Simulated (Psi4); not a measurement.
Energy and gradient calculation, with input and output: AlClF2

AlClF2, computed with B3LYP/6-31G*, RKS (Psi4 1.11).

A bond length was changed on purpose from its optimised value.

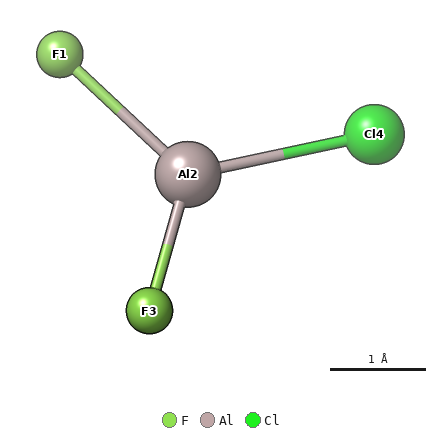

*The structure (ball-and-stick view, seen at a tilt; atoms are numbered from 1 in the order of the input). Sticks mark near contacts.*

Bond lengths as drawn: Al–Cl 2.06 Å and Al–F 1.63 to 1.88 Å.

## Input (input.in)
```
memory 2.2 GB

molecule {
  0 1
  F      2.14745831     1.58290074     2.48319272
  Al     0.13092023    -0.09590360     0.10123263
  F      0.51682120    -3.12526686    -0.31116230
  Cl    -2.53219521     1.85724173    -1.96259396
  units au
  symmetry c1
}

set globals {
  puream               true
  e_convergence        1e-09
  d_convergence        1e-08
  scf_type             pk
  dft_radial_points    99
  dft_spherical_points 590
}

e, wfn = gradient('b3lyp/6-31G*', return_wfn=True)
oeprop(wfn, 'MAYER_INDICES', 'QUADRUPOLE', 'LOWDIN_CHARGES', title='B3LYP')
print_variables()
```

Run as:
```bash
psi4 input.in input.out -n 1
```

## Output
```
Psi4 1.11 release

gradient() will perform analytic gradient computation.

   => Loading Basis Set <=

    Name: 6-31G*
    Role: ORBITAL
    Keyword: BASIS

         ---------------------------------------------------------
                                   SCF
                              RKS Reference
                        1 Threads,   2098 MiB Core
         ---------------------------------------------------------

  ==> Geometry <==

    Molecular point group: c1
    Full point group: C1

    Geometry (in Bohr), charge = 0, multiplicity = 1:

       Center              X                  Y                   Z               Mass
    ------------   -----------------  -----------------  -----------------  -----------------
         F            2.491624795993     1.252171182646     2.729654231288    18.998403162730
         AL           0.475086715993    -0.426633157354     0.347694141288    26.981538530000
         F            0.860987685993    -3.455996417354    -0.064700788712    18.998403162730
         CL          -2.188028724007     1.526512172646    -1.716132448712    34.968852682000

  Running in c1 symmetry.

  Rotational constants: A =      0.19610  B =      0.10211  C =      0.06715 [cm^-1]
  Rotational constants: A =   5878.93111  B =   3061.30587  C =   2013.05697 [MHz]
  Nuclear repulsion =  190.796850976286038

  Charge       = 0
  Multiplicity = 1
  Electrons    = 48
  Nalpha       = 24
  Nbeta        = 24

  ==> Algorithm <==

  SCF Algorithm Type is PK.
  DIIS enabled.
  MOM disabled.
  Fractional occupation disabled.
  Guess Type is SAD.
  Energy threshold   = 1.00e-09
  Density threshold  = 1.00e-08
  Integral threshold = 1.00e-12

  ==> Primary Basis <==

  Basis Set: 6-31G*
    Blend: 6-31G*
    Number of shells: 28
    Number of basis functions: 64
    Number of Cartesian functions: 68
    Spherical Harmonics?: true
    Max angular momentum: 2

  ==> DFT Potential <==

   => LibXC <=

    Version 7.1.2

   => Composite Functional: B3LYP <=

    B3LYP Hyb-GGA Exchange-Correlation Functional

    Deriv               =              1
    GGA                 =           TRUE
    Meta                =          FALSE

    Exchange Hybrid     =           TRUE
    MP2 Hybrid          =          FALSE

   => Exchange Functionals <=

    0.0800   Slater exchange
    0.7200         Becke 88

   => Exact (HF) Exchange <=

    0.2000               HF

   => Correlation Functionals <=

    0.1900   Vosko, Wilk & Nusair (VWN5_RPA)
    0.8100   Lee, Yang & Parr

   => LibXC Density Thresholds  <==

    XC_HYB_GGA_XC_B3LYP:  1.00E-15

   => Molecular Quadrature <=

    Radial Scheme          =       TREUTLER
    Pruning Scheme         =           NONE
    Nuclear Scheme         =       TREUTLER

    Blocking Scheme        =         OCTREE
    BS radius alpha        =              1
    Pruning alpha          =              1
    Radial Points          =             99
    Spherical Points       =            590
    Total Points           =         223918
    Total Blocks           =           1717
    Max Points             =            256
    Max Functions          =             62
    Weights Tolerance      =       1.00E-15

  ==> Integral Setup <==

  Using in-core PK algorithm.
   Calculation information:
      Number of atoms:                   4
      Number of AO shells:              28
      Number of primitives:             84
      Number of atomic orbitals:        68
      Number of basis functions:        64

      Integral cutoff                 1.00e-12
      Number of threads:                 1

  Performing in-core PK
  Using 4328480 doubles for integral storage.
  We computed 68803 shell quartets total.
  Whereas there are 82621 unique shell quartets.

  ==> DiskJK: Disk-Based J/K Matrices <==

    J tasked:                  Yes
    K tasked:                  Yes
    wK tasked:                  No
    Memory [MiB]:             1255
    Schwarz Cutoff:          1E-12

  Cached 100.0% of DFT collocation blocks in 0.311 [GiB].

  Minimum eigenvalue in the overlap matrix is 2.8292353209E-02.
  Reciprocal condition number of the overlap matrix is 8.6512554388E-03.
    Using symmetric orthogonalization.

  ==> Pre-Iterations <==

  SCF Guess: Superposition of Atomic Densities via on-the-fly atomic UHF (no occupation information).

   -------------------------
    Irrep   Nso     Nmo
   -------------------------
     A         64      64
   -------------------------
    Total      64      64
   -------------------------

  ==> Iterations <==

                        Total Energy        Delta E     RMS |[F,P]|

   @RKS iter SAD:  -901.78087416345625   -9.01781e+02   0.00000e+00
   @RKS iter   1:  -902.34445185367338   -5.63578e-01   1.01157e-02 DIIS/ADIIS
   @RKS iter   2:  -901.98928558865214    3.55166e-01   1.90695e-02 DIIS/ADIIS
   @RKS iter   3:  -902.48913586655158   -4.99850e-01   1.84267e-03 DIIS/ADIIS
   @RKS iter   4:  -902.49478039128928   -5.64452e-03   7.97759e-04 DIIS/ADIIS
   @RKS iter   5:  -902.49557931046968   -7.98919e-04   2.20491e-04 DIIS/ADIIS
   @RKS iter   6:  -902.49565394556691   -7.46351e-05   5.26987e-05 DIIS
   @RKS iter   7:  -902.49565909873877   -5.15317e-06   1.46771e-05 DIIS
   @RKS iter   8:  -902.49565948412919   -3.85390e-07   1.55352e-06 DIIS
   @RKS iter   9:  -902.49565948823385   -4.10466e-09   1.89029e-07 DIIS
   @RKS iter  10:  -902.49565948829934   -6.54836e-11   1.98304e-08 DIIS
   @RKS iter  11:  -902.49565948829979   -4.54747e-13   2.66506e-09 DIIS
  Energy and wave function converged.

  ==> Post-Iterations <==

   Electrons on quadrature grid:
      Ntotal   =   47.9999999650 ; deviation = -3.496e-08

    Orbital Energies [Eh]
    ---------------------

    Doubly Occupied:

       1A   -101.546722     2A    -56.145174     3A    -24.694149
       4A    -24.654193     5A     -9.480989     6A     -7.240697
       7A     -7.236142     8A     -7.235358     9A     -4.232560
      10A     -2.789709    11A     -2.784476    12A     -2.782859
      13A     -1.175264    14A     -1.107734    15A     -0.846890
      16A     -0.496338    17A     -0.441228    18A     -0.436714
      19A     -0.436368    20A     -0.403846    21A     -0.376632
      22A     -0.374737    23A     -0.362780    24A     -0.354560

    Virtual:

      25A     -0.076976    26A     -0.036995    27A      0.055117
      28A      0.063655    29A      0.131310    30A      0.153670
      31A      0.221238    32A      0.242315    33A      0.350859
      34A      0.400025    35A      0.465572    36A      0.471015
      37A      0.471444    38A      0.523079    39A      0.552133
      40A      0.656853    41A      0.721325    42A      0.844309
      43A      0.850821    44A      0.932652    45A      0.966306
      46A      1.232577    47A      1.244941    48A      1.254760
      49A      1.288877    50A      1.315380    51A      1.350497
      52A      1.363874    53A      1.740172    54A      1.754432
      55A      1.820167    56A      1.827835    57A      1.867014
      58A      1.871503    59A      1.889341    60A      1.947866
      61A      1.998660    62A      2.127717    63A      2.390805
      64A      2.601345

    Final Occupation by Irrep:
              A
    DOCC [    24 ]
    NA   [    24 ]
    NB   [    24 ]

  @RKS Final Energy:  -902.49565948829979

   => Energetics <=

    Nuclear Repulsion Energy =            190.7968509762860378
    One-Electron Energy =               -1632.2033311967113605
    Two-Electron Energy =                 593.7429810965865045
    DFT Exchange-Correlation Energy =     -54.8321603644610889
    Empirical Dispersion Energy =           0.0000000000000000
    VV10 Nonlocal Energy =                  0.0000000000000000
    Total Energy =                       -902.4956594882997933

Computation Completed

Properties will be evaluated at   0.000000,   0.000000,   0.000000 [a0]

Properties computed using the SCF density matrix

 Multipole Moments:

 ------------------------------------------------------------------------------------
     Multipole            Electronic (a.u.)      Nuclear  (a.u.)        Total (a.u.)
 ------------------------------------------------------------------------------------

 L = 1.  Multiply by 2.5417464519 to convert [e a0] to [Debye]
 Dipole X            :          0.6137058           -0.8468487           -0.2331428
 Dipole Y            :         -0.6792107            0.5700488           -0.1091619
 Dipole Z            :          0.4158217           -0.6696468           -0.2538251
 Magnitude           :                                                    0.3615233

 ------------------------------------------------------------------------------------

	total time  =         12 seconds =       0.20 minutes

         ------------------------------------------------------------
                                   SCF GRAD
         ------------------------------------------------------------

  ==> Geometry <==

    Molecular point group: c1
    Full point group: C1

    Geometry (in Bohr), charge = 0, multiplicity = 1:

       Center              X                  Y                   Z               Mass
    ------------   -----------------  -----------------  -----------------  -----------------
         F            2.491624795993     1.252171182646     2.729654231288    18.998403162730
         AL           0.475086715993    -0.426633157354     0.347694141288    26.981538530000
         F            0.860987685993    -3.455996417354    -0.064700788712    18.998403162730
         CL          -2.188028724007     1.526512172646    -1.716132448712    34.968852682000

  Nuclear repulsion =  190.796850976286038

  ==> Basis Set <==

  Basis Set: 6-31G*
    Blend: 6-31G*
    Number of shells: 28
    Number of basis functions: 64
    Number of Cartesian functions: 68
    Spherical Harmonics?: true
    Max angular momentum: 2

  ==> DirectJKGrad: Integral-Direct SCF Gradients <==

    Gradient:                    1
    J tasked:                  Yes
    K tasked:                  Yes
    wK tasked:                  No
    Integrals threads:           1
    Schwarz Cutoff:          1E-12

  ==> DFT Potential <==

   => LibXC <=

    Version 7.1.2

   => Composite Functional: B3LYP <=

    B3LYP Hyb-GGA Exchange-Correlation Functional

    Deriv               =              1
    GGA                 =           TRUE
    Meta                =          FALSE

    Exchange Hybrid     =           TRUE
    MP2 Hybrid          =          FALSE

   => Exchange Functionals <=

    0.0800   Slater exchange
    0.7200         Becke 88

   => Exact (HF) Exchange <=

    0.2000               HF

   => Correlation Functionals <=

    0.1900   Vosko, Wilk & Nusair (VWN5_RPA)
    0.8100   Lee, Yang & Parr

   => LibXC Density Thresholds  <==

    XC_HYB_GGA_XC_B3LYP:  1.00E-15

   => Molecular Quadrature <=

    Radial Scheme          =       TREUTLER
    Pruning Scheme         =           NONE
    Nuclear Scheme         =       TREUTLER

    Blocking Scheme        =         OCTREE
    BS radius alpha        =              1
    Pruning alpha          =              1
    Radial Points          =             99
    Spherical Points       =            590
    Total Points           =         223918
    Total Blocks           =           1717
    Max Points             =            256
    Max Functions          =             62
    Weights Tolerance      =       1.00E-15

  -Total Gradient:
     Atom            X                  Y                   Z
    ------   -----------------  -----------------  -----------------
       1        0.047628272789     0.040243457152     0.056418145330
       2       -0.048963450844    -0.041763996577    -0.058110524866
       3       -0.002081762894     0.005304748063    -0.000628590772
       4        0.003476251981    -0.003769263631     0.002382779073

	total time  =          6 seconds =       0.10 minutes

Properties will be evaluated at   0.000000,   0.000000,   0.000000 [a0]

Properties computed using the B3LYP density matrix

 Multipole Moments:

 ------------------------------------------------------------------------------------
     Multipole            Electronic (a.u.)      Nuclear  (a.u.)        Total (a.u.)
 ------------------------------------------------------------------------------------

 L = 1.  Multiply by 2.5417464519 to convert [e a0] to [Debye]
 Dipole X            :          0.6137058           -0.8468487           -0.2331428
 Dipole Y            :         -0.6792107            0.5700488           -0.1091619
 Dipole Z            :          0.4158217           -0.6696468           -0.2538251
 Magnitude           :                                                    0.3615233

 L = 2.  Multiply by 1.3450342976 to convert [e a0^2] to [Debye ang]
 Quadrupole XX       :       -172.5400838          146.8666262          -25.6734576
 Quadrupole XY       :         58.2952777          -58.1164992            0.1787785
 Quadrupole XZ       :       -130.2263097          126.6916121           -3.5346975
 Quadrupole YY       :       -191.6344621          163.5868713          -28.0475908
 Quadrupole YZ       :         12.2847462          -13.6888417           -1.4040956
 Quadrupole ZZ       :       -144.4751370          118.7352514          -25.7398856
 Traceless XX        :         -2.9901895            3.8037099            0.8135204
 Traceless YY        :        -22.0845678           20.5239550           -1.5606128
 Traceless ZZ        :         25.0747573          -24.3276649            0.7470924

 ------------------------------------------------------------------------------------
  Lowdin Charges: (a.u.)
   Center  Symbol    Alpha    Beta     Spin     Total
       1     F     4.65935  4.65935  0.00000 -0.31870
       2    AL     6.19603  6.19603  0.00000  0.60794
       3     F     4.60748  4.60748  0.00000 -0.21496
       4    CL     8.53714  8.53714  0.00000 -0.07428

  Total alpha = 24.00000, Total beta = 24.00000, Total charge =  0.00000

  Mayer Bond Indices:

  Irrep: 1 Size: 4 x 4

                 1                   2                   3                   4

    1     0.00000000000000     0.95010423839946     0.01496250494168     0.01230118440212
    2     0.95010423839946     0.00000000000000     0.98951836125176     1.15874821249561
    3     0.01496250494168     0.98951836125176     0.00000000000000     0.01026441631877
    4     0.01230118440212     1.15874821249561     0.01026441631877     0.00000000000000

  Atomic Valences:

 #  #
 Irrep: 1
      1:    0.977367927743259
      2:    3.098370812146830
      3:    1.014745282512214
      4:    1.181313813216504

  Variable Map:
  ----------------------------------------------------------------------------
  "CURRENT ENERGY"              =>    -902.495659488300
  "CURRENT REFERENCE ENERGY"    =>    -902.495659488300
  "DD SOLVATION ENERGY"         =>       0.000000000000
  "DFT FUNCTIONAL TOTAL ENERGY" =>    -902.495659488300
  "DFT TOTAL ENERGY"            =>    -902.495659488300
  "DFT VV10 ENERGY"             =>       0.000000000000
  "DFT XC ENERGY"               =>     -54.832160364461
  "GRID ELECTRONS ALPHA"        =>      23.999999982520
  "GRID ELECTRONS BETA"         =>      23.999999982520
  "GRID ELECTRONS TOTAL"        =>      47.999999965040
  "NUCLEAR REPULSION ENERGY"    =>     190.796850976286
  "ONE-ELECTRON ENERGY"         =>   -1632.203331196711
  "PCM POLARIZATION ENERGY"     =>       0.000000000000
  "PE ENERGY"                   =>       0.000000000000
  "SCF ITERATION ENERGY"        =>    -902.495659488300
  "SCF ITERATIONS"              =>      11.000000000000
  "SCF TOTAL ENERGY"            =>    -902.495659488300
  "TWO-ELECTRON ENERGY"         =>     593.742981096587
  "XC GRID RADIAL POINTS"       =>      99.000000000000
  "XC GRID SPHERICAL POINTS"    =>     590.000000000000
  "XC GRID TOTAL POINTS"        =>  223918.000000000000

  Array Variable Map:
  ----------------------------------------------------------------------------
  "B3LYP DIPOLE"                =>      -0.233142842047 ... -0.253825100185 1 by 3
  "B3LYP QUADRUPOLE"            =>     -25.673457635030 ... -25.739885575350 1 by 6
  "CURRENT DIPOLE"              =>      -0.233142842047 ... -0.253825100185 1 by 3
  "CURRENT GRADIENT"            =>       0.047628272789 ... 0.002382779073 4 by 3
  "DFT TOTAL GRADIENT"          =>       0.047628272789 ... 0.002382779073 4 by 3
  "SCF DIPOLE"                  =>      -0.233142842047 ... -0.253825100185 1 by 3
  "SCF TOTAL ENERGIES"          =>    -901.780874163456 ... -902.495659488300 1 by 12
  "SCF TOTAL GRADIENT"          =>       0.047628272789 ... 0.002382779073 4 by 3

    Psi4 run time: 0:00:17.43
```

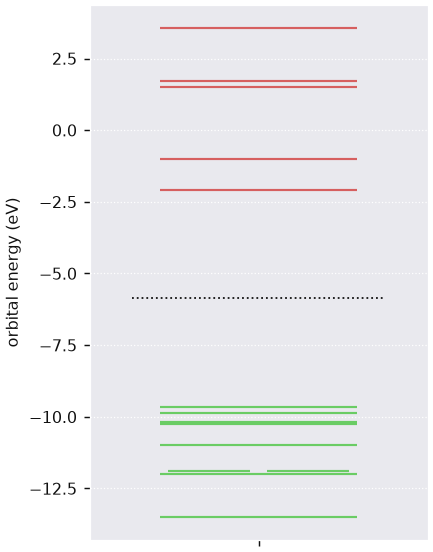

*Orbital energies near the frontier; the dotted line parts filled from empty levels, and levels within 0.02 eV of each other stand side by side.*

Highest filled −9.65 eV, lowest empty −2.09 eV, 7.56 eV apart.

## Summary

| quantity | value |
| --- | --- |
| outcome | converged |
| total energy | −902.495659 hartree |
| basis functions | 64 |
| largest force | 4.459 eV/Å |
| HOMO | −9.65 eV |
| LUMO | −2.09 eV |
| dipole moment | 0.92 D |
| hardware | 1 thread of Intel Xeon @ 2.50GHz (Skylake/Cascade Lake), 189 GiB of memory available, shared host |
| wall time | 20 s |
| peak memory | 0.57 GiB |
